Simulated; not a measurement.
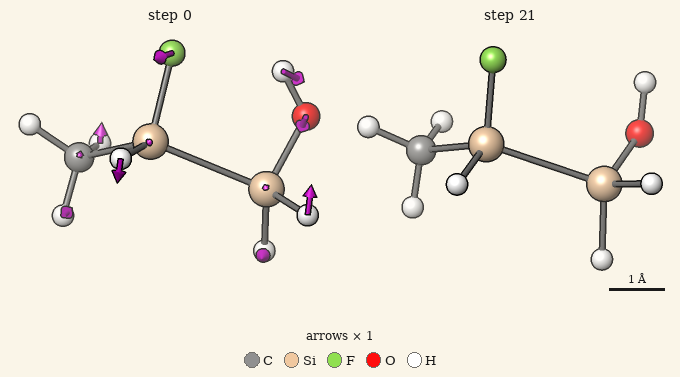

The structure of CH7FOSi2 before (left) and after (right) a relaxation, at one scale. The purple arrows give the displacements, at their true length.

Style: ball-and-stick. Shown at a tilt.

The start comes from PBE-D4/def2-SVP.

Level of theory: RKS PBE0-D4/def2-TZVP.

The input:
```yaml
crystal:
  periodic: [false, false, false]
  atoms:
    - {symbol: C, position_ang: [-1.572578, 0.202369, -1.124478]}
    - {symbol: Si, position_ang: [-0.464648, -0.761354, 0.045117]}
    - {symbol: F, position_ang: [-1.012386, -0.516614, 1.603797]}
    - {symbol: Si, position_ang: [1.705459, 0.134968, 0.297224]}
    - {symbol: O, position_ang: [1.491138, 1.141690, 1.640408]}
    - {symbol: H, position_ang: [-2.627340, -0.129142, -1.041190]}
    - {symbol: H, position_ang: [-1.244080, 0.044970, -2.172826]}
    - {symbol: H, position_ang: [-1.526880, 1.288743, -0.909840]}
    - {symbol: H, position_ang: [-0.569253, -2.238650, -0.231037]}
    - {symbol: H, position_ang: [2.753283, -0.928268, 0.520827]}
    - {symbol: H, position_ang: [2.152502, 0.979601, -0.864884]}
    - {symbol: H, position_ang: [0.732782, 0.836588, 2.176281]}
basis:
  gaussian: {orbitals: def2-TZVP}
hamiltonian: {xc: pbe0, dispersion: d4}
relax: {f_tol: 0.005, max_steps: 150}
```

Command:
```bash
dft run in.yaml --threads 4 --pin off --events-out ev --progress --plain --max-ram 10444MiB
```

> Summarise the run.

After 20 accepted moves (21 points after the start) the energy has fallen by 0.119 eV. The largest force component goes from 1.1 to 0.001 eV/Å. The line search rejected the trial step at point 7 of the run, counted from 0. The largest move after the best rigid fit is that of H12, 0.70 Å. Largest moves by element: H 0.70 Å, F 0.64 Å, O 0.53 Å, C 0.14 Å, Si 0.12 Å. Near-neighbour distances that change, for instance: Si2–F3 1.670 → 1.616 Å, Si4–O5 1.692 → 1.656 Å, O5–H12 0.977 → 0.958 Å, Si4–H11 1.505 → 1.486 Å. Among the angles between lasting bonds that change: Si2–Si4–O5 101.2° → 111.1°, F3–Si2–Si4 98.4° → 106.9°, Si4–O5–H12 110.3° → 117.0°. Among other motions, groups turn about Si4–O5 by about 35°, Si2–Si4 by about 35°. The run took 58 s on 4 threads of Intel Xeon Platinum 8488C (shared host).
